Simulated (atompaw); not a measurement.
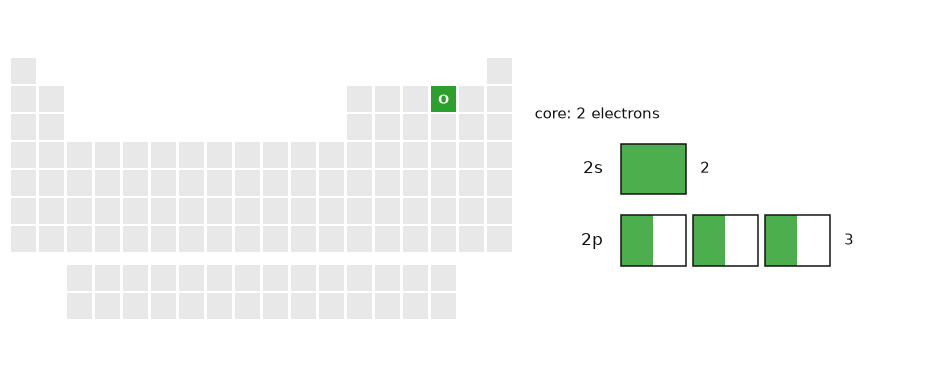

**Figure 1.** Left, the place of oxygen in the periodic table; right, the valence shells of the reference configuration: a box for each of the 2l + 1 orbitals, shaded by the share of the shell that is filled, with the electron count at the right.

Pseudopotential generation for O

System: oxygen (O, Z = 8), core [He], reference valence 2s2 2p3 (an ion of charge +1), valence charge 6.
Method: PAW (atompaw) potential, LDA (PW92), scalar-relativistic, made with atompaw 4.2.0.5.

### Input
```
O 8
LDA-PW scalarrelativistic loggrid 1500 logderivrange -5 5 251
2 2 0 0 0 0
2 1 3
0 0 0
c
v
v
1
0.90 0.85 0.65 0.85
y
-0.5
n
y
-1.5
n
custom polynom2 7 10 vanderbiltortho besselshape
2 -0.5 vpsmatchnc
0.90
0.90
0.90
0.90
```

The lines that ask for output files, and the closing END, are left off the end of the input.

Hardware: 1 CPU thread, shared host.

Run as:
```bash
atompaw < O.input > O.log
```

### Log
```
 Completed calculations for O (AE)

 Exchange-correlation type: LDA, Perdew-Wang correlation

 Radial integration grid is logarithmic
 r0 =   9.4606701E-04 h =   7.5685361E-03   n =      1500 rmax =   8.0000000E+01

 Scalar relativistic calculation

 AEatom converged in  20 iterations
   nz     =   8.00
   delta  =       5.746595821435E-17

 All Electron Orbital energies:
  n  l      occupancy      energy
  1  0      2.0000000E+00 -3.8933647E+01
  2  0      2.0000000E+00 -2.8958565E+00
  2  1      3.0000000E+00 -1.8073391E+00

 Total energy
   Total                    :     -147.83371658376356

 ---
 Completed calculations for O (SC)

 Exchange-correlation type: LDA, Perdew-Wang correlation

 Radial integration grid is logarithmic
 r0 =   9.4606701E-04 h =   7.5685361E-03   n =      1500 rmax =   8.0000000E+01

 Scalar relativistic calculation

 SCatom converged in   2 iterations
   nz     =   8.00
   delta  =       8.019371482702E-18

 Valence Electron Orbital energies:
  n  l      occupancy      energy
   2  0      2.0000000E+00 -2.8958565E+00
   2  1      3.0000000E+00 -1.8073391E+00

 Total energy
   Total                    :     -147.83371658088998
   Valence                  :      -38.94800521594966

 PAW parameters:
       lmax =            1
         rc =   0.90521799010107307
        irc =          908
   rc_shape =   0.85197932591784320
    rc_vloc =   0.65348961875080536
    rc_core =   0.85197932591784320
   Vloc: VPS match (norm-conservation) with l= 2;e=  -5.0000E-01
   Projector type: improved polynomial pseudization + Vanderbilt ortho.
   Bessel compensation charge shape zeroed at   8.5198E-01

 Number of basis functions     4
 No.   n  nodes  l      Energy         Cp coeff         Occ
  1    2    1    0   -0.2895857E+01  0.2163951E+03  0.2000000E+01
  2  999    2    0   -0.5000000E+00  0.1141534E+03  0.0000000E+00
  3    2    0    1   -0.1807339E+01 -0.3858351E+04  0.3000000E+01
  4  999    1    1   -0.1500000E+01 -0.2748297E+04  0.0000000E+00

 Eigenvalues of overlap operator (in the basis of projectors):
    1       -4.32028964E-01
    2        5.93895885E-01
    3        7.97039741E+02
    4        2.81646957E+08

The overlap operator has at least one negative eigenvalue!
It might be not positive definite...
Program is stopping.
This probably means that your projectors are too similar
or that your PAW basis is incomplete.
Advice: try to change your input parameters (f.i. : reference energies).
```

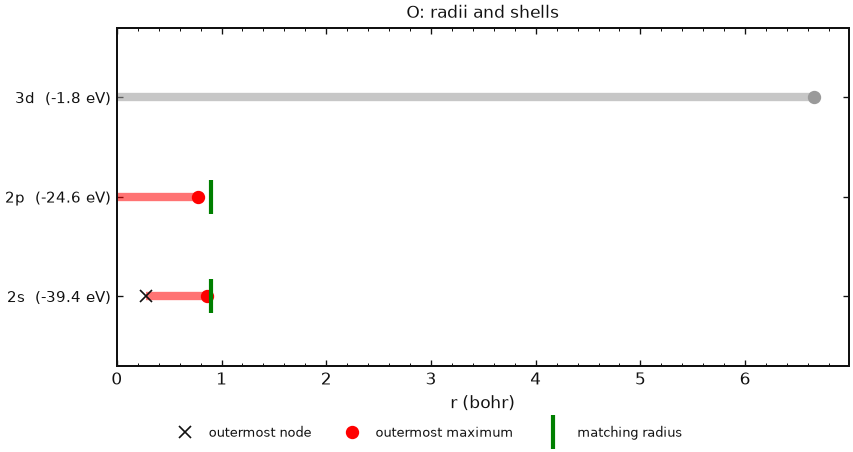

**Figure 2.** Outer shells of the all-electron reference atom: each bar runs from the outermost node (or the nucleus) to the outermost maximum of u(r); the tick is the radius chosen for the pseudo-wave. Shells without a tick have no pseudo-wave of their own. Levels, nodes and maxima are from ld1.x, scalar-relativistic.

- Radii against the shells: 2s: 0.90 bohr, outside the maximum; 2p: 0.90 bohr, outside the maximum.

### What the run reported

| quantity | value |
| --- | --- |
| outcome | ended with an error |

### What went wrong

The generator stopped with the message “atompaw: The overlap operator has at least one negative eigenvalue!”. In words: the overlap operator built from these waves and projectors is not positive definite.

Run time: the atompaw run behind this lasted 0.36 s of wall time on one thread (processor not recorded).
